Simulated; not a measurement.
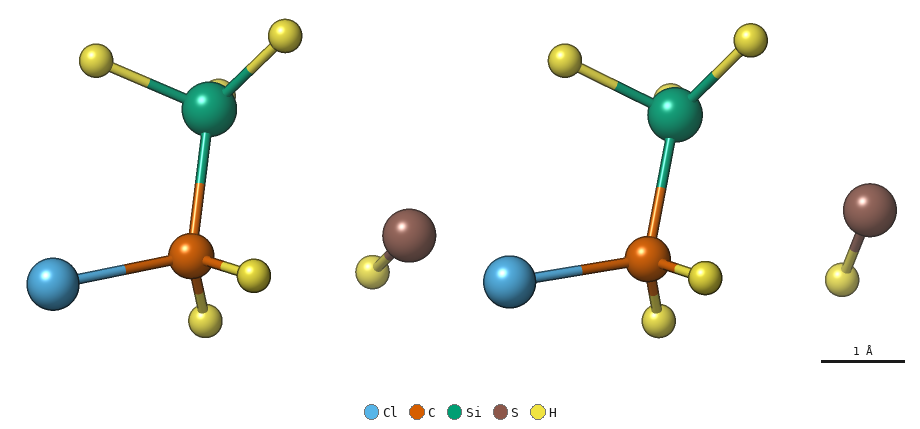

Two geometries of CH6ClSSi (charge −1) (started from a transition state, displaced along its imaginary mode), drawn at one scale. One is the start of a relaxation, the other its converged end. A ball-and-stick model, seen at a tilt.

Computed with an electronic-structure code, RKS PBE0-D4/def2-TZVPD. (force threshold 0.005 eV/Å; at most 200 steps)

> Which one is relaxed?

The right one is the relaxed one. The S atom moves most after the best rigid fit: 0.33 Å. Largest moves by element: S 0.33 Å, H 0.17 Å, Si 0.10 Å, Cl 0.06 Å, C 0.06 Å. Among the contacts that change: S–Si 2.891 → 2.676 Å, C–H 1.141 → 1.087 Å, C–Cl 1.854 → 1.828 Å, H–Si 1.481 → 1.493 Å. Among the angles between lasting bonds that change: H–Si–H 103.1° → 98.8°, H–Si–H 112.8° → 117.0°, H–C–H 105.0° → 107.6°. Over 11 accepted moves (12 points after the start) the energy falls by 4.04 kcal/mol. The largest force component goes from 1.5 to 0.0014 eV/Å. The line search rejected the trial step at point 5 of the run, counted from 0.

Limits of the set-up: the start holds two separate molecules, 2.6 Å apart at their closest, whose relative position is a soft coordinate.

Timing: the PBE0-D4/def2-TZVPD run behind this (10 atoms in its input) took 33 s of wall time on 8 threads of Arm Neoverse V2. Launch command: `dft run in.yaml --threads 8 --pin off --events-out ev --progress --plain --max-ram 19148MiB`. The host was shared with other jobs. The program was a development build.
